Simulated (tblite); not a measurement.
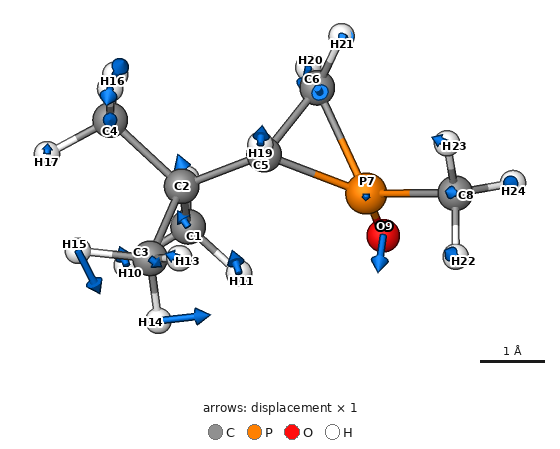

A relaxation of C7H15OP. The starting structure is drawn; blue arrows show the displacements, at their true length. The two geometries are superimposed by the best rigid fit.

Style: ball-and-stick. Shown at a tilt.

These are results of GFN2-xTB geometry optimisation, gas phase (tblite), not measurements. 

Q: Describe the change and its energy.

A: After 158 geometry steps the energy has fallen by 22.2 kcal/mol. The atom that moves furthest after the best rigid fit is an H atom (0.88 Å). Largest moves by element: H 0.88 Å, O 0.71 Å, C 0.42 Å, P 0.13 Å. Near-neighbour distances that change, for instance: C–C 1.493 → 1.565 Å, C–H 1.144 → 1.087 Å, C–H 1.114 → 1.080 Å, C–C 1.495 → 1.520 Å. Among the angles between lasting bonds that change: C–P–O 113.9° → 123.2°, C–C–H 123.8° → 115.8°, C–P–C 119.9° → 112.1°. Among other motions, torsion angles change about C–C by about 40°, C–C by about 25°.

The GFN2-xTB geometry optimisation behind this (24 atoms in its input) took 1.2 s on one thread of Arm Neoverse V2, with a peak memory of 0.18 GiB. The host was shared with other jobs, which can slow a run.
